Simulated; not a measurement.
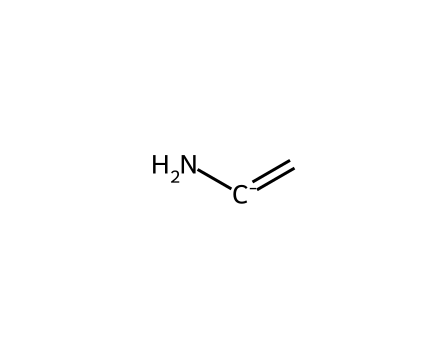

Simulated data, not a measurement (program: the program).

2D structure. State: charge −1, singlet.

> Give its SMILES.

C=[C-]N

> What is the molecular formula?

C2H4N, charge -1.

> An optimisation with PBE0-D4/def2-TZVPD gave a structure of which point group?

C1.

The PBE0-D4/def2-TZVPD relaxation behind this (7 atoms in its input) took 18 s of wall time on 2 threads of Arm Neoverse V2. The host was shared, and the program was a development build.
